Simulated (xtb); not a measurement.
# GaBAsNH6 (SMILES B[As](N)[GaH2]): GFN0-xTB

Aim: the energy change on altering one bond length of GaBAsNH6 at GFN0-xTB, from 2 runs. 

The calculation is run with xtb 6.7.1.

20 further runs of the same task are left out: 20 set aside as unsound or not needed.

## 1. Starting point

GaBAsNH6 has 10 atoms, charge 0, and is taken as a singlet. As SMILES, `B[As](N)[GaH2]`. Geometry: a GFN2-xTB relaxation, a rough one for these elements and not checked as a minimum. This is one conformer, not always the lowest.

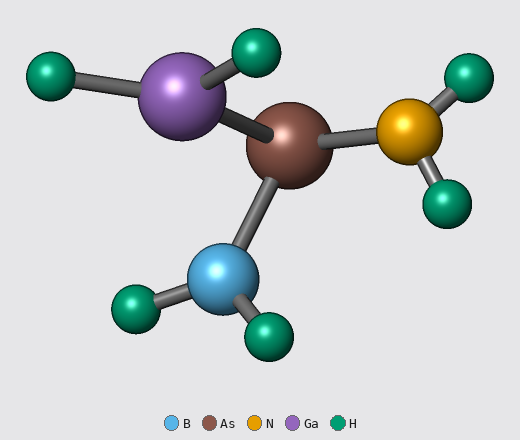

The structure, seen from a chosen angle (boron blue, arsenic brown, nitrogen amber, gallium purple, hydrogen teal).

## 2. Energy and forces at GFN0-xTB

File in.coord:

```
$coord angs
    -1.2343900     0.3260800    -0.9142600  B
     0.2906200    -0.8733100    -1.0831500  As
     0.3054200    -1.5547600     0.6661900  N
     1.0016000     1.1981800     0.0814300  Ga
    -1.4862200     1.0710400    -1.7911200  H
    -1.9847700     0.2866500    -0.0058900  H
     0.8797600    -2.3819500     0.7861100  H
    -0.6073700    -1.7511200     1.0588100  H
     1.4330300     0.9768200     1.6072000  H
     1.4023200     2.7023700    -0.4053100  H
$end
```

Launch:

```sh
xtb in.coord --grad --json --gfn 0 -c 0 > run.log
```

Standard output:

```text
* xtb version 6.7.1
[...]
          :  # basis functions                  40          :
[...]
          :  # electrons                        22          :
[...]
 Zeroth order Hamiltonian       ...        0 min,  0.000 sec ( 15.091%)
[...]
         ::                     SUMMARY                     ::
         :::::::::::::::::::::::::::::::::::::::::::::::::::::
         :: total energy             -11.306898432674 Eh    ::
         :: gradient norm              0.030421838450 Eh/a0 ::
         :: HOMO-LUMO gap              3.271653178257 eV    ::
         ::.................................................::
         :: H0 energy                -11.299192851559 Eh    ::
         :: repulsion energy           0.088765021851 Eh    ::
         :: electrostat energy        -0.093874585753 Eh    ::
         :: -> Gsolv                   0.000000000000 Eh    ::
         ::    -> Gsasa                0.000000000000 Eh    ::
         ::    -> Gshift               0.000000000000 Eh    ::
         :: dispersion energy         -0.002596017213 Eh    ::
         :: short-range corr.         -0.000000000000 Eh    ::
         :: add. restraining           0.000000000000 Eh    ::
         :: total charge              -0.000000000000 e     ::
         :::::::::::::::::::::::::::::::::::::::::::::::::::::
[...]
        11        2.0000           -0.3903688             -10.6225 (HOMO)
        12                         -0.2701377              -7.3508 (LUMO)
[...]
     #   Z          covCN         q      C6AA      α(0)
     1   5          3.178    -0.184    42.400    10.598
     2  33          2.717     0.042   235.805    27.920
     3   7          2.594    -1.068    54.239    11.025
     4  31          3.034     0.491   240.847    33.985
     5   1          0.936     0.047     2.362     2.403
     6   1          0.936     0.071     2.077     2.254
     7   1          0.863     0.363     0.553     1.164
     8   1          0.862     0.363     0.553     1.165
     9   1          0.889    -0.036     3.776     3.041
    10   1          0.874    -0.089     5.223     3.578
[...]
          | TOTAL ENERGY              -11.306898432674 Eh   |
          | GRADIENT NORM               0.030421838450 Eh/α |
          | HOMO-LUMO GAP               3.271653178257 eV   |
           -------------------------------------------------
[...]
```

Standard error:

```text
normal termination of xtb
```

It took 0.027 s on 1 thread of Arm Neoverse V1, shared host.

## 3. The distorted shape at the same level

File mol.xyz:

```xyz
10

B     -1.69186400     0.68587500    -0.86359600
As     0.29062000    -0.87331000    -1.08315000
N      0.30542000    -1.55476000     0.66619000
Ga     1.00160000     1.19818000     0.08143000
H     -1.94369400     1.43083500    -1.74045600
H     -2.44224400     0.64644500     0.04477400
H      0.87976000    -2.38195000     0.78611000
H     -0.60737000    -1.75112000     1.05881000
H      1.43303000     0.97682000     1.60720000
H      1.40232000     2.70237000    -0.40531000
```

Launch:

```sh
xtb mol.xyz --json --gfn0 --grad --chrg 0 | tee mol.out
```

Standard output:

```text
* xtb version 6.7.1
[...]
[WARNING] Please study the warnings concerning your input carefully
-1- prog_main_parseArguments: The use of '--gfn0' is discouraged, please use '--gfn 0' next time
########################################################################
[...]
          :  # basis functions                  40          :
[...]
          :  # electrons                        22          :
[...]
 Zeroth order Hamiltonian       ...        0 min,  0.001 sec ( 19.575%)
[...]
         ::                     SUMMARY                     ::
         :::::::::::::::::::::::::::::::::::::::::::::::::::::
         :: total energy             -11.273594211020 Eh    ::
         :: gradient norm              0.038391342173 Eh/a0 ::
         :: HOMO-LUMO gap              2.761308207539 eV    ::
         ::.................................................::
         :: H0 energy                -11.256888361992 Eh    ::
         :: repulsion energy           0.077378401211 Eh    ::
         :: electrostat energy        -0.091511842721 Eh    ::
         :: -> Gsolv                   0.000000000000 Eh    ::
         ::    -> Gsasa                0.000000000000 Eh    ::
         ::    -> Gshift               0.000000000000 Eh    ::
         :: dispersion energy         -0.002572407518 Eh    ::
         :: short-range corr.         -0.000000000000 Eh    ::
         :: add. restraining           0.000000000000 Eh    ::
         :: total charge              -0.000000000000 e     ::
         :::::::::::::::::::::::::::::::::::::::::::::::::::::
[...]
        11        2.0000           -0.3817912             -10.3891 (HOMO)
        12                         -0.2803150              -7.6278 (LUMO)
[...]
     #   Z          covCN         q      C6AA      α(0)
     1   5          2.449    -0.125    44.333    11.423
     2  33          2.287     0.023   251.116    29.339
     3   7          2.594    -1.070    54.350    11.037
     4  31          2.734     0.493   240.808    33.982
     5   1          0.936     0.031     2.568     2.505
     6   1          0.936     0.045     2.385     2.415
     7   1          0.863     0.365     0.549     1.160
     8   1          0.862     0.364     0.551     1.162
     9   1          0.889    -0.036     3.775     3.041
    10   1          0.874    -0.089     5.228     3.580
[...]
          | TOTAL ENERGY              -11.273594211020 Eh   |
          | GRADIENT NORM               0.038391342173 Eh/α |
          | HOMO-LUMO GAP               2.761308207539 eV   |
           -------------------------------------------------
[...]
```

Standard error:

```text
normal termination of xtb
```

It took 0.027 s on 1 thread of Arm Neoverse V1, shared host.

## 4. Outcome

Level: GFN0-xTB.

| quantity | value |
| --- | --- |
| first shape: total energy | -11.30690 Eh |
| first shape: dipole moment | 2.61 D |
| first shape: HOMO energy | -10.62 eV |
| first shape: LUMO energy | -7.35 eV |
| first shape: HOMO–LUMO gap | 3.27 eV |
| first shape: dispersion energy | -6.82 kJ/mol |
| first shape: largest force on an atom | 0.782 eV/Å |
| first shape: mean polarisability (D4 model) | 97.1 bohr³ |
| distorted shape: total energy | -11.27359 Eh |
| distorted shape: dipole moment | 5.36 D |
| distorted shape: HOMO energy | -10.39 eV |
| distorted shape: LUMO energy | -7.63 eV |
| distorted shape: HOMO–LUMO gap | 2.76 eV |
| distorted shape: dispersion energy | -6.75 kJ/mol |
| distorted shape: largest force on an atom | 1.448 eV/Å |
| distorted shape: mean polarisability (D4 model) | 99.6 bohr³ |
| energy change with the B1–As2 bond stretched from 1.947 to 2.532 Å | 0.906 eV |

With the B1–As2 bond stretched from 1.947 to 2.532 Å the energy rises by 0.91 eV (20.9 kcal/mol). The first shape isn't relaxed at this level, so the change isn't measured from a minimum. The largest force (first shape) is 0.78 eV/Å: the shape isn't a stationary point for this species at this level.
